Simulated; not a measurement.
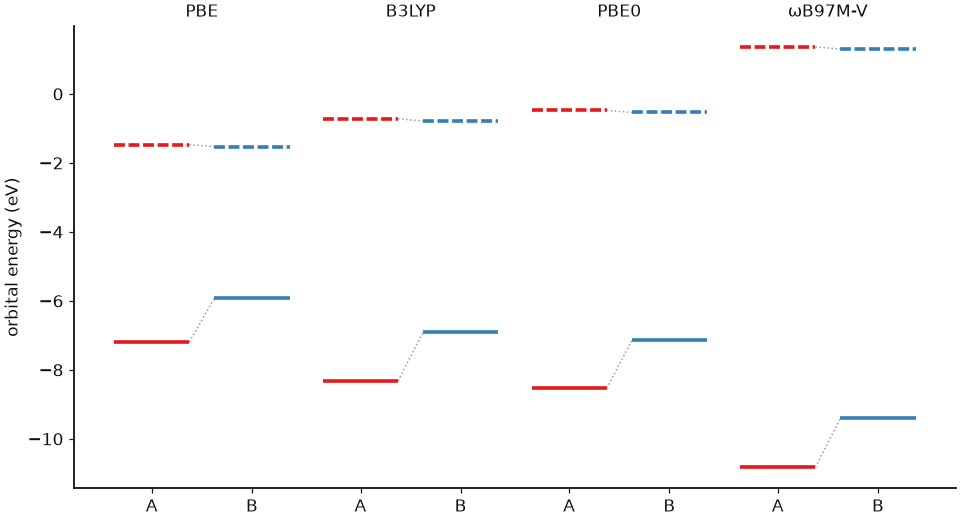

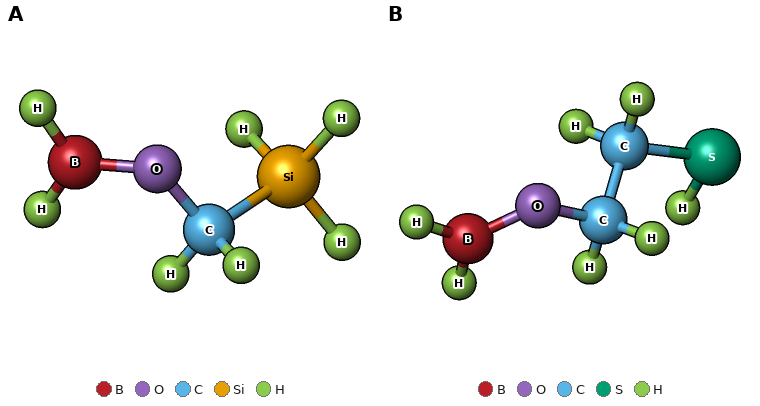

One change: A, CH₇BOSi (SMILES BOC[SiH3]), becomes B, C₂H₇BOS (SMILES BOCCS). SiH₃ on C is replaced by CH₃S (bound through C). HOMO (solid) and LUMO (dashed) computed in def2-TZVPP at PBE0-D4/def2-TZVP geometries, both minima by their frequencies, gas phase. Empty levels above zero depend strongly on the basis.

What does the change do to HOMO and LUMO?

PBE: the HOMO rises by 1.28 eV, the LUMO falls by 0.06 eV, and the separation goes from 5.73 to 4.39 eV. B3LYP: the HOMO rises by 1.41 eV, the LUMO falls by 0.07 eV, and the separation goes from 7.60 to 6.12 eV. PBE0: the HOMO rises by 1.38 eV, the LUMO falls by 0.06 eV, and the separation goes from 8.06 to 6.61 eV. ωB97M-V: the HOMO rises by 1.42 eV, the LUMO falls by 0.07 eV, and the separation goes from 12.19 to 10.70 eV.

Do the functionals agree on the effect?

They agree on the direction for both levels; the HOMO shift lies between 1.28 and 1.42 eV and the LUMO shift between −0.07 and −0.06 eV, while the separations themselves differ by up to 6.5 eV between functionals.

Caveats: one conformer of each flexible molecule.
